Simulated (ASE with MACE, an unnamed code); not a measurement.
# Boundary energy of Σ5 (310)[001] symmetric tilt boundary in c-ZrO2 (72 atoms)

What is the boundary energy of this cell, counted against the bulk crystal, and how far does it hang on functional and mesh?

Calculated with the unnamed code: Kohn-Sham DFT, PBE, PAW (set soft_2), plane waves; cutoff 420 eV, fermi-dirac smearing of 0.025 eV. Cutoffs: 420 eV for PBE; 500 eV for r2SCAN.

**The cells**

The cell holds 72 atoms: 24 Zr and 48 O. Its edges and angles: a = 5.130 Å, b = 8.111 Å, c = 21.063 Å, α = 90.0°, β = 90.0°, γ = 90.0°. It derives from ZrO2 (c-ZrO2). The starting structure: Two grains of c-ZrO2, one the mirror image of the other in the boundary plane, two boundaries a cell; of 6 trial joints (lateral shifts, openings, close atoms taken out) the lowest after a short relaxation with the MACE-MP-0b2 potential was kept (shift [0.0, 0.5] of the surface cell, opening 1.32 Å, one of each pair under 1.54 Å removed), then its atoms and the cell's length along the normal were relaxed with that potential. Lattice constants are starting values near those of PBE.

The bulk reference is Zr4O8 in a cell of 12 atoms, 11.250 Å³ an atom.

The input of the single point on the relaxed cell:

```yaml
crystal:
  lattice:
    - [5.13, 0.0, 0.0]
    - [0.0, 8.11124, 0.0]
    - [0.0, 0.0, 21.06325]
  atoms:
    - { symbol: Zr, position: [1.0, 0.55945, 0.01002] }
    - { symbol: O, position: [0.76163, 0.06182, 0.00765] }
    - { symbol: O, position: [0.23837, 0.06182, 0.00765] }
    - { symbol: Zr, position: [0.5, 0.91176, 0.05487] }
    [... 66 atom lines left out ...]
    - { symbol: O, position: [0.26163, 0.93818, 0.50765] }
    - { symbol: O, position: [0.73837, 0.93818, 0.50765] }
kpoints:
  mp_grid: { grid: [6, 4, 1] }
hamiltonian:
  xc: pbe
scf:
  occupations: { method: fermi_dirac, width: 0.025 }
output:
  forces: true
  stress: true
  populations: true
  dos:
    method: { smearing: { sigma: 0.08 } }
    de: 0.1
    projected:
      site_lists:
        O: [O]
        Zr: [Zr]
        lower_grain: [... 36 sites ...]
        upper_grain: [... 36 sites ...]
  eigenvalues: true
  write_density: true
  write_potential: true
  volumetric_format: npy
```

| cell | formula | k-mesh | relaxation steps | gain on relaxing (eV) | free energy, PBE (eV) | Kohn-Sham gap (eV) | time of its runs on this page |
| --- | --- | --- | --- | --- | --- | --- | --- |
| Sigma5 (310)[001] symmetric tilt boundary in c-ZrO2 | Zr24O48 | 6×4×1 (relaxed on 3×2×1) | 6 | 0.17 | -127765.999 | 2.83 | 22 s |
| bulk c-ZrO2 | Zr4O8 | 11×11×11 | 1 | - | -21295.274 | - | 6.9 s |

The gap is that between the highest filled and lowest empty Kohn-Sham level; a dash marks none computed or no clear gap.

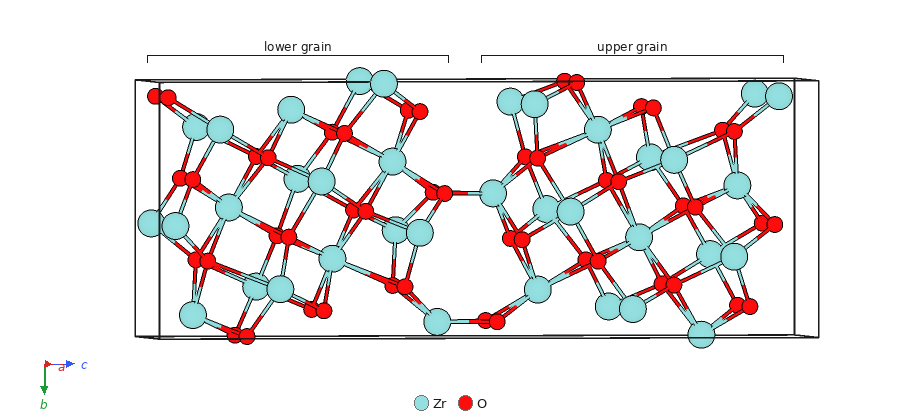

The relaxed cell. Some periodic images of atoms are drawn too.

**Boundary energy**

The excess is the cell's free energy less 6 times that of the bulk cell. It is divided by twice the area, as the cell holds two boundaries, so the value is their mean, and they need not be alike (41.61 Å²), with 1 eV/Å² = 16.022 J/m².

```
           level  k-mesh  excess (eV)  boundary energy (J/m²)  per area (meV/Å²)
             PBE   6×4×1        5.647                   1.087               67.9
PBE, denser mesh   8×5×2        5.646                   1.087               67.8
          r2SCAN   6×4×1        7.305                   1.406               87.8
```

Worked for the first row at PBE: (-127765.999) − 6 × (-21295.274) = 5.647 eV (from unrounded energies).

Then 5.647 / (2 × 41.61) × 16.022 = 1.087 J/m².

**Neighbours**

Bonds by pair of elements; cutoffs follow the first minimum of g(r), held within bounds set by covalent radii, and pairs that aren't listed don't count as bonded:

```tsv
pair A-B	cutoff (Å)	bonds	mean length (Å)	spread (Å)	shortest (Å)	B about A	A about B
O-Zr	2.82	176	2.21	0.131	2.05	3.67	7.33
```

How many atoms have how many bonded neighbours:

```tsv
element	mean	3	4	6	8
O	3.67	16	32	0	0
Zr	7.33	0	0	8	16
```

**Findings**

At PBE the boundary energy is 1.09 J/m². At the same geometries the levels give 1.09 (PBE) to 1.41 J/m² (r2SCAN) and the denser mesh leaves it within 0.01 J/m². Relaxing the atoms lowered it by 0.032 J/m² from the start (on the 3×2×1 mesh of the relaxation), and the farthest atom moved 0.16 Å. By these cutoffs 16 of 48 O atoms differ from the commonest count of 4 and 8 of 24 Zr atoms differ from the commonest count of 8.

Limits: The cell edges were held, so the lattice is the typed one for every functional, and the length along the normal is the one that the machine-learned potential gave. Cell and bulk are sampled on unlike meshes, and the error grows with the number of atoms subtracted. The bulk reference is the cubic fluorite phase, which isn't the stable one at zero temperature; distortions toward lower phases near the defect are counted in the excess. The joint was picked among a few trials by a machine-learned potential, and a lower one may exist. In some runs the program notes that positions were snapped to a detected symmetry.

Wall times in the study that this comes from, which may hold more runs than are used here (unnamed code, ZrO2), all on 1 × NVIDIA H100 80GB HBM3 with 5 threads of AMD EPYC 7R13 (Zen 3), shared host:

| run | level | atoms | k-mesh | cutoff | runs | wall time |
| --- | --- | --- | --- | --- | --- | --- |
| SCF | PBE | 72 | 3×2×1 | 420 eV | 1 | 2.5 s |
| relaxation of atoms | PBE | 72 | 3×2×1 | 420 eV | 1 | 6.5 s |
| SCF and DOS | PBE | 72 | 6×4×1 | 420 eV | 1 | 4.8 s |
| relaxation of atoms | PBE | 12 | 11×11×11 | 420 eV | 1 | 1.7 s |
| SCF | PBE | 12 | 11×11×11 | 420 eV | 2 | 1.5 to 1.7 s each |
| SCF | PBE | 72 | 8×5×2 | 420 eV | 1 | 4.3 s |
| SCF | r2SCAN | 72 | 6×4×1 | 500 eV | 1 | 4.1 s |
| SCF | r2SCAN | 12 | 11×11×11 | 500 eV | 1 | 2 s |

[Logs are printed without paths, hosts, clocks, repeated set-up lines and the standing remarks that a program may print on its own settings, such as how far it seeks lower states.]

[Hosts, paths, dates, database ids (printed as entryN), source tags and the programs' standing remarks are cut or masked in the printed files.]
